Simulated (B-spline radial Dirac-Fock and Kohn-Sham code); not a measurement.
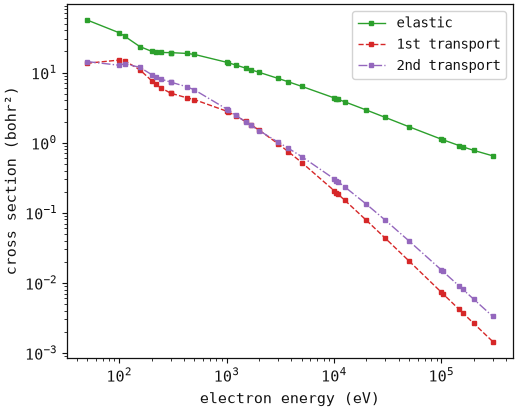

Integrated elastic and transport cross sections for electrons against energy. The figure is for the curium atom. Computed with a radial B-spline solver: Dirac partial waves in the static Dirac–Fock field with Furness–McCarthy exchange, no polarisation or absorption.

Question: What are the elastic and first transport cross sections at 155 eV?

Answer: 23.5 and 11.0 bohr².
